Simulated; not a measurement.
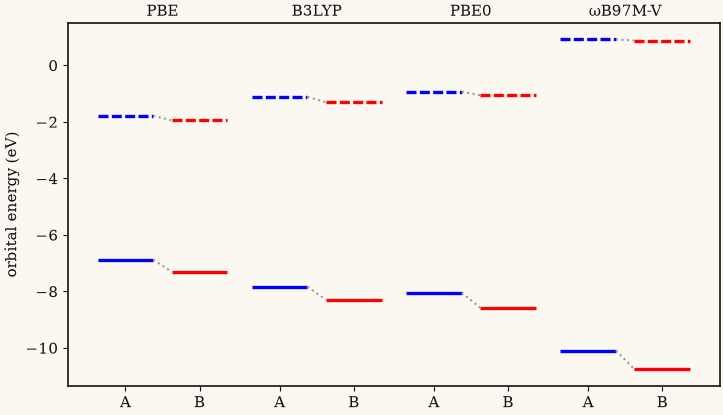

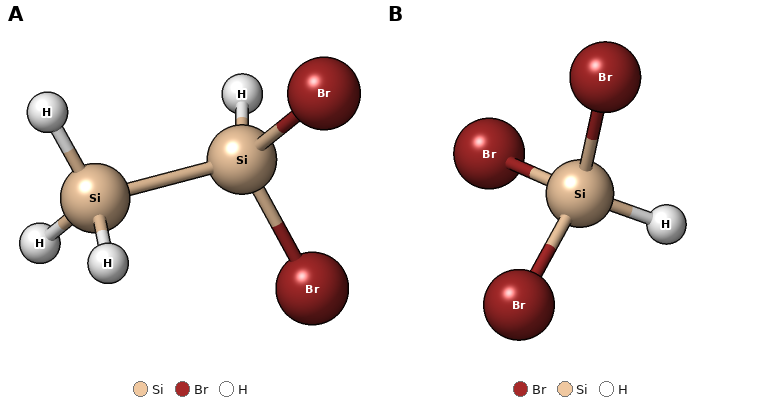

One change: A, Si₂H₄Br₂ (SMILES [SiH3][SiH](Br)Br), becomes B, SiHBr₃ (SMILES Br[SiH](Br)Br). SiH₃ on Si is replaced by Br. HOMO (solid) and LUMO (dashed) computed in def2-TZVPP at PBE0-D4/def2-TZVP geometries, both minima by their frequencies, gas phase. Empty levels above zero depend strongly on the basis.

Question: What does the change do to HOMO and LUMO?

Answer: PBE: the HOMO falls by 0.43 eV, the LUMO falls by 0.17 eV, and the separation goes from 5.10 to 5.36 eV. B3LYP: the HOMO falls by 0.47 eV, the LUMO falls by 0.19 eV, and the separation goes from 6.72 to 6.99 eV. PBE0: the HOMO falls by 0.54 eV, the LUMO falls by 0.13 eV, and the separation goes from 7.11 to 7.52 eV. ωB97M-V: the HOMO falls by 0.67 eV, the LUMO falls by 0.04 eV, and the separation goes from 11.01 to 11.64 eV.

Question: Do the functionals agree on the effect?

Answer: They agree on the direction for both levels; the HOMO shift lies between −0.67 and −0.43 eV and the LUMO shift between −0.19 and −0.04 eV, while the separations themselves differ by up to 6.3 eV between functionals.
